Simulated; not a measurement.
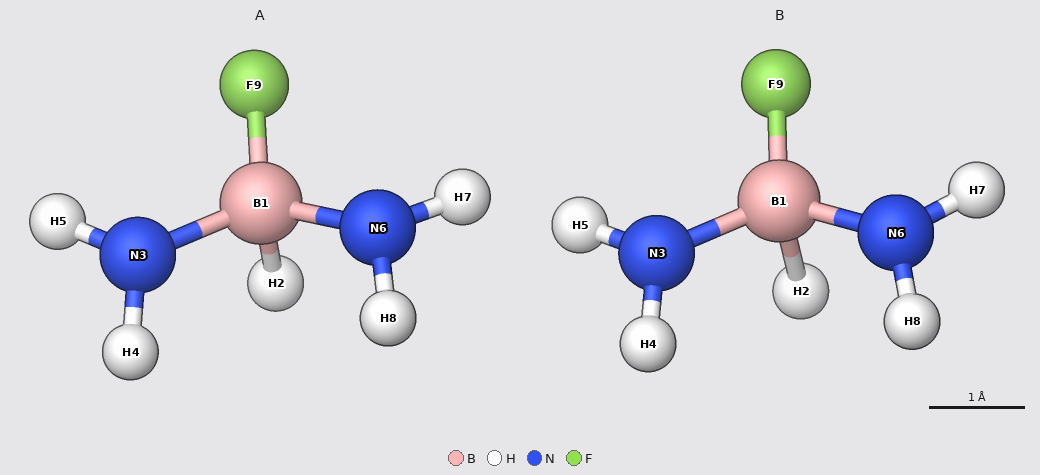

Two geometries of BN$_{2}$H$_{5}$F (multiplicity 2), drawn at one scale. One is the start of a relaxation, the other its converged end. The picture is a ball-and-stick view, seen at a tilt.

Theory: UKS PBE0-D4/def2-SVP. Set-up: collinear spin; force threshold 0.03 eV/Å; at most 50 steps.

**Which of the two is the end point?**

Structure B is the relaxed one. The run was meant to prepare an end point of a later path (reaction) calculation, from a guessed geometry; whether the relaxed structure still is that end point isn't judged here. H4 moves most after the best rigid fit: 0.19 Å. Largest moves by element: H 0.19 Å, B 0.09 Å, F 0.06 Å, N 0.06 Å. Among the contacts that change: B1–H2 1.264 → 1.499 Å, N6–H8 1.056 → 1.012 Å, B1–N3 1.488 → 1.453 Å, B1–N6 1.481 → 1.453 Å. Among the angles between lasting bonds that change: H2–B1–N6 100.1° → 95.2°, H2–B1–F9 108.0° → 104.4°, N3–B1–N6 119.1° → 122.4°. The energy falls by 0.140 eV in 8 geometry steps. Largest force component: 1.6 eV/Å at the start, 0.015 eV/Å at the end. The run took 24 s on 2 threads of Arm Neoverse V1 (shared host), peak memory 0.19 GiB.
